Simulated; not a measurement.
# Nb5N: what a guessed cell relaxes into, part 2 of 4

Aim: relax a trial structure of Nb5N and see where it ends.

DFT PBE, scalar-relativistic, plane waves, PAW. Earlier steps stand in the parts before.

### Step 3. Coarse relaxation

input.yaml

```yaml
crystal:
  lattice:
    - [5.23518577, 0.0, 0.0]
    - [-2.61759289, 4.53380387, 0.0]
    - [0.0, 0.0, 4.25312027]
  atoms:
    - { symbol: Nb, position: [0.33333333, 0.66666667, 0.0] }
    - { symbol: Nb, position: [0.66666667, 0.33333333, 0.0] }
    - { symbol: Nb, position: [0.5, 0.0, 0.5] }
    - { symbol: Nb, position: [0.5, 0.5, 0.5] }
    - { symbol: Nb, position: [0.0, 0.5, 0.5] }
    - { symbol: "N", position: [0.0, 0.0, 0.0] }
basis:
  ecutwfc: 420
kpoints:
  mp_grid: { grid: [6, 6, 4] }
hamiltonian:
  xc: pbe
scf:
  occupations: { method: gaussian, width: 0.1 }
  lower_state_search: "off"
output:
  forces: true
  stress: true
  eigenvalues: true
relax:
  adjacent_minimum: "off"
  f_tol: 0.04
  max_steps: 70
  cell: { stress_tol: 0.4 }
```

Run with:

```bash
$ dft run input.yaml --threads 1 --pin off --max-ram 2560MiB --backend cpu --events-out ev --progress --plain --runs-dir out
```

Output:

```text
Warning: RAYON_NUM_THREADS=1 ignored (pool sized by the plan → 1); use --threads N
Engine: dft, aarch64-unknown-linux-gnu
Pseudopotentials: kind: paw
Pseudopotential: Nb, paw, valence charge 13, recommended cutoff 420 eV (normal), Nb.paw
Pseudopotential: N, paw, valence charge 5, recommended cutoff 420 eV (normal), N.paw
Functional definition: PBE
  parameter kappa = 0.804
  parameter beta = 0.06672455060314922
  exchange = pbe_x(kappa = kappa, mu = beta*pi^2/3)
  correlation = pbe_c(beta = beta)
Crystal: 6 atoms, lattice volume = 100.949 Å³
Basis set: ecut = 420 eV, 1989 PW (Γ), exchange–correlation on 72×72×60 points (8 copies of the dense FFT grid, shifted against one another)
Bands: 42, of which v1, the nominal top of the filled ones, is band 35 counted from 1 (34 counted from 0)
Symmetry: 24 space group operations
Space group: P6/mmm (ITA 191), of the structure as read, at distance tolerance 4.7e-5 Å
k-points: 21 of 144
Non-local potential: Nb, projectors of the file, l = 0: 3, l = 1: 2, l = 2: 2, l = 3: 1
Non-local potential: N, projectors of the file, l = 0: 2, l = 1: 2, l = 2: 1
PAW form: soft (Blöchl's): semilocal exchange-correlation on the pseudo side does not see the compensation charge
PAW one-centre angular grid: Nb, 590 points (default); XC on 64 Gauss nodes
PAW one-centre angular grid: N, 110 points (default); XC on 64 Gauss nodes
Initial density: superposition of atomic densities (neutral atoms: chi_scale 0, normalization atom), corrected by the library's trained network
Initial wavefunctions: pseudopotential atomic-orbital guess
Functional: x = pbe(κ = 0.804, μ = 0.2195149727645171), c = pbe(β = 0.06672455060314922)
SCF iter   1: F=—  HF=-23134.933701 eV  |F-HF|=—  |Δ(HF+E_count)|=         —  Δρ=1.75e-2  dr2=7.12e-1  ethr=1.77e-3  ⟨swp⟩=5.7  Hψ=3461  notcnv=0
preconditioner: auto → Kerker (q_TF=auto, 2.567 Å⁻¹)  [metal: Δε(μ)=0.022 eV  Ē_g=4.281 eV  σ=0.100 eV  W_gap=0.12  n_scr=26 (ndim 8)  ℏωp=20.2 eV  f_vac=0.000  D(μ)=7.05/eV (n_scr^D=70)]
SCF iter   2: F=—  HF=-23134.870035 eV  |F-HF|=—  |Δ(HF+E_count)|=   6.37e-2  Δρ=8.05e-3  dr2=1.32e-1  ethr=1.02e-3  ⟨swp⟩=1.0  Hψ=1051  notcnv=0  defer=1
SCF iter   3: F=—  HF=-23134.856463 eV  |F-HF|=—  |Δ(HF+E_count)|=   1.36e-2  Δρ=1.65e-3  dr2=3.47e-3  ethr=1.89e-4  ⟨swp⟩=1.7  Hψ=933  notcnv=0  defer=1
SCF iter   4: F=—  HF=-23134.856382 eV  |F-HF|=—  |Δ(HF+E_count)|=   8.13e-5  Δρ=7.32e-4  dr2=1.55e-3  ethr=4.96e-6  ⟨swp⟩=2.0  Hψ=1126  notcnv=0  defer=1
SCF iter   5: F=—  HF=-23134.856239 eV  |F-HF|=—  |Δ(HF+E_count)|=   1.43e-4  Δρ=1.91e-4  dr2=9.13e-5  ethr=2.21e-6  ⟨swp⟩=1.1  Hψ=856  notcnv=0  defer=1
SCF iter   6: F=—  HF=-23134.856240 eV  |F-HF|=—  |Δ(HF+E_count)|=   1.60e-6  Δρ=4.33e-5  dr2=4.03e-6  ethr=1.30e-7  ⟨swp⟩=1.7  Hψ=920  notcnv=0  defer=9
SCF iter   7: F=—  HF=-23134.856241 eV  |F-HF|=—  |Δ(HF+E_count)|=   3.34e-7  Δρ=1.31e-5  dr2=3.31e-7  ethr=5.76e-9  ⟨swp⟩=2.0  Hψ=1165  notcnv=0  defer=9
SCF iter   8: F=-23134.856241 eV  HF=-23134.856241 eV  |F-HF|=3.67e-9  |Δ(HF+E_count)|=   3.39e-9  Δρ=3.26e-6  dr2=1.72e-8  ethr=1.43e-10  ⟨swp⟩=9.9  Hψ=3305  notcnv=0
SCF 1 converged in 8 iterations: F = -23134.856241 eV  dr2 = 1.72e-8
relax step   1: F+E_penalty+E_count = -23134.85624069 eV  Δ(F+E_penalty+E_count) = +0.000e0 eV  max|allowed force component| = 2.313e-18 eV/Å  Δτ_max = 0.0000 Å  P = +24.366 GPa  Ω = 100.949 Å³  (8 SCF iters, dr2 threshold 1.00e-7 eV, accepted)
Crystal: 6 atoms, lattice volume = 111.674 Å³
Basis set: ecut = 420 eV, 2205 PW (Γ), exchange–correlation on 72×72×60 points (8 copies of the dense FFT grid, shifted against one another)
Initial density: handed on by an earlier stage of this run
Initial wavefunctions: those handed on with the density
iter 1 solved again at ethr=2.79e-3 eV; its pass at ethr=3.10e-3 eV (dr2=1.96e0 eV) is discarded
SCF iter   1: F=—  HF=-23136.143703 eV  |F-HF|=—  |Δ(HF+E_count)|=         —  Δρ=2.67e-2  dr2=1.96e0  ethr=2.79e-3  ⟨swp⟩=1.0  Hψ=4179  notcnv=0
preconditioner: auto → Kerker (q_TF=auto, 2.524 Å⁻¹)  [metal: Δε(μ)=0.042 eV  Ē_g=3.909 eV  σ=0.100 eV  W_gap=0.23  n_scr=26 (ndim 8)  ℏωp=19.2 eV  f_vac=0.000  D(μ)=7.12/eV (n_scr^D=70)]
SCF iter   2: F=—  HF=-23136.015820 eV  |F-HF|=—  |Δ(HF+E_count)|=   1.28e-1  Δρ=1.28e-2  dr2=5.39e-1  ethr=2.79e-3  ⟨swp⟩=1.0  Hψ=882  notcnv=0
SCF iter   3: F=—  HF=-23135.960344 eV  |F-HF|=—  |Δ(HF+E_count)|=   5.55e-2  Δρ=2.97e-3  dr2=9.12e-3  ethr=7.70e-4  ⟨swp⟩=2.0  Hψ=1016  notcnv=0  defer=3
SCF iter   4: F=—  HF=-23135.958757 eV  |F-HF|=—  |Δ(HF+E_count)|=   1.59e-3  Δρ=1.49e-3  dr2=4.61e-3  ethr=1.30e-5  ⟨swp⟩=2.0  Hψ=1262  notcnv=0  defer=3
SCF iter   5: F=—  HF=-23135.958336 eV  |F-HF|=—  |Δ(HF+E_count)|=   4.21e-4  Δρ=4.00e-4  dr2=2.44e-4  ethr=6.59e-6  ⟨swp⟩=1.4  Hψ=863  notcnv=0  defer=3
SCF iter   6: F=—  HF=-23135.958382 eV  |F-HF|=—  |Δ(HF+E_count)|=   4.62e-5  Δρ=1.91e-4  dr2=4.30e-5  ethr=3.49e-7  ⟨swp⟩=2.0  Hψ=1164  notcnv=0  defer=3
SCF iter   7: F=—  HF=-23135.958384 eV  |F-HF|=—  |Δ(HF+E_count)|=   1.75e-6  Δρ=3.76e-5  dr2=2.47e-6  ethr=6.14e-8  ⟨swp⟩=1.7  Hψ=950  notcnv=0  defer=3
SCF iter   8: F=-23135.958384 eV  HF=-23135.958384 eV  |F-HF|=2.93e-8  |Δ(HF+E_count)|=   5.30e-7  Δρ=8.58e-6  dr2=1.13e-7  ethr=8.57e-10  ⟨swp⟩=8.9  Hψ=3335  notcnv=0
SCF 2 converged in 8 iterations: F = -23135.958384 eV  dr2 = 1.13e-7
relax step   2: F+E_penalty+E_count = -23135.95838417 eV  Δ(F+E_penalty+E_count) = -1.102e0 eV  max|allowed force component| = 2.698e-17 eV/Å  Δτ_max = 0.0000 Å  P = +6.732 GPa  Ω = 111.674 Å³  energy of the carried Pulay correction = -7.625e-3 eV  (8 SCF iters, dr2 threshold 6.00e-7 eV, accepted)
Crystal: 6 atoms, lattice volume = 116.063 Å³
Basis set: ecut = 420 eV, 2217 PW (Γ), exchange–correlation on 72×72×60 points (8 copies of the dense FFT grid, shifted against one another)
iter 1 solved again at ethr=5.45e-4 eV; its pass at ethr=3.10e-3 eV (dr2=3.82e-1 eV) is discarded
SCF iter   1: F=—  HF=-23136.171270 eV  |F-HF|=—  |Δ(HF+E_count)|=         —  Δρ=1.17e-2  dr2=3.81e-1  ethr=5.45e-4  ⟨swp⟩=1.0  Hψ=4647  notcnv=0
preconditioner: auto → Kerker (q_TF=auto, 2.508 Å⁻¹)  [metal: Δε(μ)=0.054 eV  Ē_g=3.732 eV  σ=0.100 eV  W_gap=0.28  n_scr=26 (ndim 8)  ℏωp=18.9 eV  f_vac=0.000  D(μ)=7.29/eV (n_scr^D=70)]
SCF iter   2: F=—  HF=-23136.146615 eV  |F-HF|=—  |Δ(HF+E_count)|=   2.47e-2  Δρ=5.40e-3  dr2=9.47e-2  ethr=5.45e-4  ⟨swp⟩=1.0  Hψ=882  notcnv=0
SCF iter   3: F=—  HF=-23136.137138 eV  |F-HF|=—  |Δ(HF+E_count)|=   9.48e-3  Δρ=9.41e-4  dr2=1.43e-3  ethr=1.35e-4  ⟨swp⟩=1.1  Hψ=884  notcnv=0
SCF iter   4: F=—  HF=-23136.136818 eV  |F-HF|=—  |Δ(HF+E_count)|=   3.20e-4  Δρ=2.92e-4  dr2=2.30e-4  ethr=2.04e-6  ⟨swp⟩=2.0  Hψ=1206  notcnv=0
SCF iter   5: F=—  HF=-23136.136778 eV  |F-HF|=—  |Δ(HF+E_count)|=   4.01e-5  Δρ=1.70e-4  dr2=4.83e-5  ethr=3.29e-7  ⟨swp⟩=2.0  Hψ=1163  notcnv=0
SCF iter   6: F=—  HF=-23136.136777 eV  |F-HF|=—  |Δ(HF+E_count)|=   7.06e-7  Δρ=3.45e-5  dr2=2.73e-6  ethr=6.90e-8  ⟨swp⟩=1.5  Hψ=919  notcnv=0
SCF iter   7: F=-23136.136777 eV  HF=-23136.136777 eV  |F-HF|=2.99e-8  |Δ(HF+E_count)|=   3.64e-7  Δρ=1.23e-5  dr2=3.03e-7  ethr=8.57e-10  ⟨swp⟩=6.6  Hψ=3250  notcnv=0
SCF 3 converged in 7 iterations: F = -23136.136777 eV  dr2 = 3.03e-7
relax step   3: F+E_penalty+E_count = -23136.13677718 eV  Δ(F+E_penalty+E_count) = -1.784e-1 eV  max|allowed force component| = 7.401e-17 eV/Å  Δτ_max = 0.0000 Å  P = +0.861 GPa  Ω = 116.063 Å³  energy of the carried Pulay correction = -1.057e-2 eV  (7 SCF iters, dr2 threshold 6.00e-7 eV, accepted)
[... from here on, the SCF cycles and remarks between the steps are left out ...]
relax step   4: F+E_penalty+E_count = -23136.18490427 eV  Δ(F+E_penalty+E_count) = -4.813e-2 eV  max|allowed force component| = 2.698e-17 eV/Å  Δτ_max = 0.0000 Å  P = -0.663 GPa  Ω = 116.973 Å³  energy of the carried Pulay correction = -1.122e-2 eV  (6 SCF iters, dr2 threshold 6.00e-7 eV, accepted)
relax step   5: F+E_penalty+E_count = -23136.24656751 eV  Δ(F+E_penalty+E_count) = -6.166e-2 eV  max|allowed force component| = 4.086e-17 eV/Å  Δτ_max = 0.0000 Å  P = -1.290 GPa  Ω = 116.537 Å³  energy of the carried Pulay correction = -1.106e-2 eV  (7 SCF iters, dr2 threshold 6.00e-7 eV, accepted)
relax step   6: F+E_penalty+E_count = -23136.32798430 eV  Δ(F+E_penalty+E_count) = -8.142e-2 eV  max|allowed force component| = 1.388e-17 eV/Å  Δτ_max = 0.0000 Å  P = -0.224 GPa  Ω = 114.287 Å³  energy of the carried Pulay correction = -9.770e-3 eV  (6 SCF iters, dr2 threshold 6.00e-7 eV, accepted)
relax step   7: F+E_penalty+E_count = -23136.30621245 eV  Δ(F+E_penalty+E_count) = +2.177e-2 eV  max|allowed force component| = 1.850e-17 eV/Å  Δτ_max = 0.0000 Å  P = +0.839 GPa  Ω = 112.914 Å³  energy of the carried Pulay correction = -8.977e-3 eV  (6 SCF iters, dr2 threshold 6.00e-7 eV, rejected (line search))
relax step   8: F+E_penalty+E_count = -23136.33175076 eV  Δ(F+E_penalty+E_count) = -3.766e-3 eV  max|allowed force component| = 1.943e-17 eV/Å  Δτ_max = 0.0000 Å  P = +0.046 GPa  Ω = 113.904 Å³  energy of the carried Pulay correction = -9.551e-3 eV  (8 SCF iters, accepted)
relax step   9: F+E_penalty+E_count = -23136.40030795 eV  Δ(F+E_penalty+E_count) = -6.856e-2 eV  max|allowed force component| = 2.077e-17 eV/Å  Δτ_max = 0.0000 Å  P = +0.747 GPa  Ω = 113.904 Å³  stress off target by 1.89e0 GPa  SCF on the basis re-selected at this cell (its energy is not comparable with the rows above)  (6 SCF iters)
relax step  10: F+E_penalty+E_count = -23136.40634602 eV  Δ(F+E_penalty+E_count) = -6.038e-3 eV  max|allowed force component| = 2.024e-17 eV/Å  Δτ_max = 0.0000 Å  P = -1.094 GPa  Ω = 115.584 Å³  energy of the carried Pulay correction = -1.082e-3 eV  (6 SCF iters, dr2 threshold 6.00e-7 eV, accepted)
relax step  11: F+E_penalty+E_count = -23136.40974446 eV  Δ(F+E_penalty+E_count) = -3.398e-3 eV  max|allowed force component| = 3.084e-17 eV/Å  Δτ_max = 0.0000 Å  P = +0.462 GPa  Ω = 114.096 Å³  energy of the carried Pulay correction = -7.159e-5 eV  (6 SCF iters, dr2 threshold 6.00e-7 eV, accepted)
relax step  12: F+E_penalty+E_count = -23136.41078567 eV  Δ(F+E_penalty+E_count) = -1.041e-3 eV  max|allowed force component| = 1.465e-17 eV/Å  Δτ_max = 0.0000 Å  P = -0.018 GPa  Ω = 114.550 Å³  energy of the carried Pulay correction = -3.798e-4 eV  (6 SCF iters, dr2 threshold 6.00e-7 eV, accepted)
iter 1 solved again at ethr=5.15e-7 eV; its pass at ethr=3.10e-3 eV (dr2=3.60e-4 eV) is discarded
SCF iter   1: F=—  HF=-23136.411269 eV  |F-HF|=—  |Δ(HF+E_count)|=         —  Δρ=5.28e-5  dr2=4.99e-7  ethr=5.15e-7  ⟨swp⟩=3.1  Hψ=5397  notcnv=0
eigensolver tolerance schedule: the retry pair's looser diagonalisation over-reported the residual by 721.21 of it (diagonalisation noise at 0.14 of the residual, at the tolerance the schedule requests for it); recorded, not acted on — ethr = c·dr2/N_el stays at c = 1.0e-1
preconditioner: auto → Kerker (q_TF=auto, 2.513 Å⁻¹)  [metal: Δε(μ)=0.004 eV  Ē_g=3.790 eV  σ=0.100 eV  W_gap=0.02  n_scr=28 (ndim 8)  ℏωp=19.0 eV  f_vac=0.000  D(μ)=5.64/eV (n_scr^D=58)]
SCF iter   2: F=—  HF=-23136.411281 eV  |F-HF|=—  |Δ(HF+E_count)|=   1.21e-5  Δρ=2.70e-5  dr2=1.05e-7  ethr=7.13e-10  ⟨swp⟩=2.8  Hψ=1377  notcnv=0
iter 3 did not close the SCF: its close was put off for the readings that it lacked (scf_convergence_deferred on its scf_iter line)
SCF iter   3: F=-23136.411282 eV  HF=-23136.411282 eV  |F-HF|=5.17e-9  |Δ(HF+E_count)|=   1.39e-6  Δρ=2.21e-6  dr2=1.69e-9  ethr=1.50e-10  ⟨swp⟩=2.0  Hψ=1190  notcnv=0
iter 4 did not close the SCF: its close was put off for the readings that it lacked (scf_convergence_deferred on its scf_iter line)
SCF iter   4: F=-23136.411282 eV  HF=-23136.411282 eV  |F-HF|=3.27e-11  |Δ(HF+E_count)|=   5.63e-9  Δρ=3.98e-7  dr2=2.34e-10  ethr=2.42e-12  ⟨swp⟩=2.0  Hψ=1249  notcnv=0
iter 5 did not close the SCF: its close was put off for the readings that it lacked (scf_convergence_deferred on its scf_iter line)
SCF iter   5: F=-23136.411282 eV  HF=-23136.411282 eV  |F-HF|=3.64e-12  |Δ(HF+E_count)|=  3.64e-12  Δρ=1.34e-7  dr2=3.03e-11  ethr=1.00e-12  ⟨swp⟩=1.0  Hψ=894  notcnv=0
SCF iter   6: F=-23136.411282 eV  HF=-23136.411282 eV  |F-HF|=0.00e0  |Δ(HF+E_count)|=  1.46e-11  Δρ=2.80e-8  dr2=8.70e-13  ethr=1.00e-12  ⟨swp⟩=1.8  Hψ=1972  notcnv=0
SCF 13 converged in 6 iterations: F = -23136.411282 eV  dr2 = 8.70e-13
relax step  13: F+E_penalty+E_count = -23136.41128221 eV  Δ(F+E_penalty+E_count) = -4.965e-4 eV  max|allowed force component| = 4.626e-18 eV/Å  Δτ_max = 0.0000 Å  P = -0.017 GPa  Ω = 114.550 Å³  stress off target by 1.93e-2 GPa  SCF on the basis re-selected at this cell (its energy is not comparable with the rows above)  (6 SCF iters)
basis re-selected at this cell: Δ(F+E_penalty+E_count) = -4.965e-4 eV, ΔP = +0.001 GPa vs the last step (what re-selecting the basis moved, of the pressure what is left beyond the Pulay correction that the steps carried, after the strain that the cell walked since its last selection, with what the two solves' SCF thresholds leave and, on support functions, any second-order correction that the steps lacked; it is no measure of the basis error at this ecutwfc). This SCF's stress stands 1.93e-2 GPa from its target on what of the cell is left free (relax.cell.stress_tol is 4.00e-1 GPa) and its largest allowed force component is 4.63e-18 eV/Å (relax.f_tol is 4.00e-2 eV/Å): within both
SCF converged after 6 iterations
Free energy (F): -23136.411282 eV
Harris-Foulkes:  -23136.411282 eV  (|F-HF|=0.00e0)
Internal energy: -23136.383064 eV  (E = F + TS)
E sigma→0 (E₀):  -23136.397173 eV
Entropy (-TS):   -0.028218 eV (-4.703 meV/atom)
Fermi energy:    13.956122 eV
--- Per-component energies (eV) ---
  E_band       = -560.415610
  E_kinetic    = 2097.431557
  E_local      = -4813.062210  (includes V_loc(G=0)·N_el)
  E_nonlocal   = 655.516868
  E_hartree    = 1596.246961
  E_xc         = -932.338032
  E_vxc        = -1133.905845  (∫ρ·V_xc dr)
  E_paw        = -15495.287123  (= ΣΔE_a)
  E_vpaw       = -558.890036  (= ΣTr[D̂ρ^β])
  E_aug_tail   = 0.000115  (compensation charges beyond the density's cutoff)
  E_ewald      = -6244.891202
  E_smearing   = -0.028218  (= −TS)
  E_closure    = -0.000000  (closes the sum)
  Σ components = -23136.411282   (vs F -23136.411282, Δ=0.00e0)
--- Forces (eV/Å), atoms counted from 1 ---
  atom   1  Nb     0.00000000     0.00000000     0.00000000
  atom   2  Nb    -0.00000000    -0.00000000     0.00000000
  atom   3  Nb     0.00000000     0.00000000     0.00000000
  atom   4  Nb     0.00000000     0.00000000     0.00000000
  atom   5  Nb     0.00000000     0.00000000     0.00000000
  atom   6  N     -0.00000000     0.00000000     0.00000000
  max |Σ_I F_I| component: 2.31e-18 eV/Å
--- Stress (GPa, compression-positive) ---
       -0.019261      -0.000000       0.000000
       -0.000000      -0.019261      -0.000000
        0.000000      -0.000000      -0.011976
  P = ⅓ Tr σ = -0.0168 GPa (-0.168 kbar)
--- Band table (eV; the first three rows and the last of 21) ---
  k-point 0: bands = ["-40.7653", "-40.5959", "-40.5717", "-40.0182", "-40.0182", "-18.4819", "-17.3064", "-17.2693", "-17.2693", "-16.9654", "-16.9654", "-16.7192", "-16.4509", "-16.4509", "-16.1199", "-16.1025", "-16.1025", "-15.5828", "-15.1658", "-15.1658", "1.2698", "8.7593", "10.3962", "10.7262", "11.2085", "11.2085", "11.5219", "11.5219", "11.6903", "12.2366", "12.2366", "12.2916", "13.3180", "13.3180", "13.5334", "13.5334", "13.8522", "14.3434", "16.9294", "16.9294", "16.9447", "16.9447"]
  k-point 1: bands = ["-40.7464", "-40.5959", "-40.5914", "-40.0182", "-40.0182", "-18.5135", "-17.2646", "-17.2646", "-17.1499", "-17.0016", "-17.0016", "-16.6771", "-16.4555", "-16.4555", "-16.2961", "-16.0609", "-16.0609", "-15.5828", "-15.1672", "-15.1672", "1.2868", "9.0347", "9.9634", "10.3377", "10.9424", "10.9424", "11.4248", "11.4248", "11.6270", "12.5667", "12.5667", "12.8230", "12.9288", "12.9288", "13.7050", "14.1469", "14.1469", "15.7033", "15.9894", "16.2232", "16.2232", "17.1927"]
  k-point 2: bands = ["-40.7207", "-40.6178", "-40.5958", "-40.0182", "-40.0182", "-18.5437", "-17.2597", "-17.2597", "-17.0349", "-17.0349", "-16.8481", "-16.6364", "-16.6173", "-16.4601", "-16.4601", "-16.0223", "-16.0223", "-15.5828", "-15.1686", "-15.1686", "1.3037", "9.3027", "9.4440", "10.2283", "10.7800", "10.7800", "11.2707", "11.2707", "12.3455", "12.3455", "12.3832", "12.7078", "13.6291", "13.8979", "13.8979", "14.2631", "14.2631", "14.4127", "15.2040", "15.2040", "17.0626", "17.0626"]
  k-point 20: bands = ["-40.6586", "-40.6586", "-40.3270", "-40.3270", "-40.0201", "-17.3797", "-17.3797", "-17.0939", "-16.8850", "-16.7938", "-16.7938", "-16.6932", "-16.6932", "-16.3951", "-16.2817", "-16.2817", "-16.0758", "-16.0758", "-16.0275", "-15.6294", "1.3778", "10.8088", "10.8461", "10.8461", "11.4974", "11.4974", "12.0654", "12.0654", "12.5000", "12.6690", "12.9366", "12.9366", "13.0558", "13.4822", "13.4822", "13.8297", "13.8375", "13.8375", "15.5416", "15.5416", "15.5822", "16.5649"]
--- Relaxed structure (11 steps of the walk, 10 accepted, 2 SCFs on fresh bases) ---
  F+E_penalty+E_count = -23136.41128221 eV   max|allowed force component| = 4.626e-18 eV/Å   (the final SCF, on the basis selected at the relaxed cell)
  cell:  # Å, volume = 114.5500 Å³
    - [5.04934198344791, 2.784274612525673e-9, -3.1759220976278326e-33]
    - [-2.5246709941352075, 4.372858428669057, 3.963331738858796e-33]
    - [-2.2283136883361787e-33, 2.2246486987172046e-33, 5.187939230714576]
  atoms:
    - { symbol: Nb, position: [0.3333333333333333, 0.6666666666666666, 1.6774665642339652e-34] }
    - { symbol: Nb, position: [0.6666666666666665, 0.33333333333333337, 9.746405028747788e-35] }
    - { symbol: Nb, position: [0.5, -5.169878853893431e-26, 0.5] }
    - { symbol: Nb, position: [0.5, 0.5, 0.5] }
    - { symbol: Nb, position: [5.551115123125783e-17, 0.5, 0.5] }
    - { symbol: N, position: [-1.510229549477053e-34, 3.244949652627611e-36, 8.803014342359617e-35] }
```

Run time: 74 s. Hardware: 1 thread of Arm Neoverse V1, shared host; peak memory 0.4 GiB.

The steps of the relaxation:

| step | E - E(step 1) (eV/cell) | largest force component (eV/Å) | pressure (GPa) | volume (Å³) |
| --- | --- | --- | --- | --- |
| 1 | 0.0000 | 0.0000 | 24.37 | 100.95 |
| 2 | -1.1021 | 0.0000 | 6.73 | 111.67 |
| 3 | -1.2805 | 0.0000 | 0.86 | 116.06 |
| 4 | -1.3287 | 0.0000 | -0.66 | 116.97 |
| 5 | -1.3903 | 0.0000 | -1.29 | 116.54 |
| 6 | -1.4717 | 0.0000 | -0.22 | 114.29 |
| 7 | -1.4500 | 0.0000 | 0.84 | 112.91 |
| 8 | -1.4755 | 0.0000 | 0.05 | 113.90 |
| 9 | -1.5441 | 0.0000 | 0.75 | 113.90 |
| 10 | -1.5501 | 0.0000 | -1.09 | 115.58 |
| 11 | -1.5535 | 0.0000 | 0.46 | 114.10 |
| 12 | -1.5545 | 0.0000 | -0.02 | 114.55 |
| 13 | -1.5550 | 0.0000 | -0.02 | 114.55 |

Step 1 is the start. Steps 9, 13 each repeat the geometry before them on a plane-wave basis chosen anew, so the energy can jump there without any move. Step 7 was tried and not accepted.

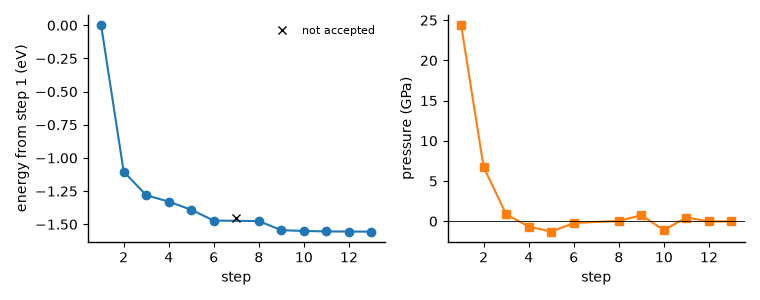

Energy and pressure along the relaxation.

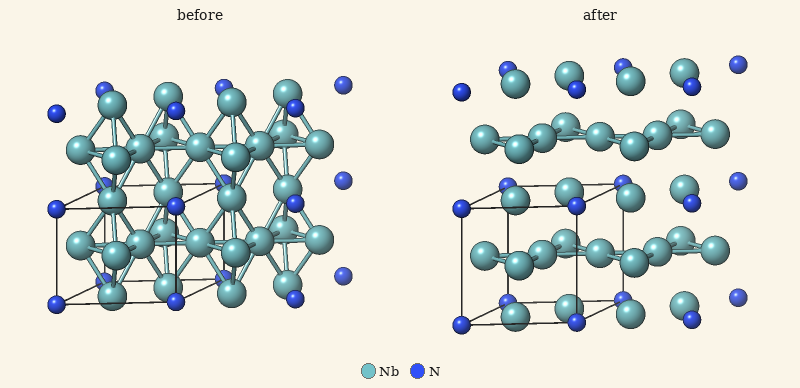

Before and after, at one scale.

|  | before | after | change |
| --- | --- | --- | --- |
| a (Å) | 5.235 | 5.049 | -3.5 % |
| b (Å) | 5.235 | 5.049 | -3.5 % |
| c (Å) | 4.253 | 5.188 | +22.0 % |
| volume (Å³/atom) | 16.82 | 19.09 | +13.5 % |
| shortest distance (Å) | 2.609 | 2.525 | -3.2 % |
| space group (0.01 Å) | P6/mmm | P6/mmm | same |

The run keeps the 24 symmetry operations of the start, so it could not have lowered the symmetry.

(Part 2 of 4 ends here.)
